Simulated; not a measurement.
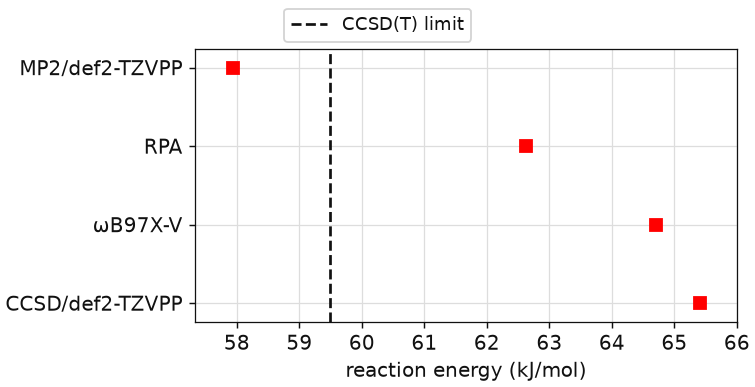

Electronic reaction energy of BH₂OCl (OBCl) + H₂S (S) → BH₂SCl (SBCl) + H₂O (O) (SMILES in brackets) at several levels (functionals in def2-TZVPP unless a basis is named), isolated molecules at PBE0-D4 triple-zeta geometries, minima by their frequencies, no zero-point or thermal terms. The line is frozen-core CCSD(T) at the basis limit (scheme: direct). RPA holds a correlation term that converges slowly with the basis, so part of the distance to the limit is basis error. The distance of MP2/def2-TZVPP and CCSD/def2-TZVPP to the limit includes basis error.

Q: Which level comes closest to the line (CCSD(T) limit), and which misses most?

A: Closest MP2/def2-TZVPP (57.9 kJ/mol), against 59.5 kJ/mol; farthest CCSD/def2-TZVPP (65.4 kJ/mol).

Q: Give the values.

A:
```tsv
level	kJ/mol	less CCSD(T) limit
MP2/def2-TZVPP	57.9	−1.6
RPA	62.6	3.1
ωB97X-V	64.7	5.2
CCSD/def2-TZVPP	65.4	5.9
CCSD(T) limit	59.5	0.0
```
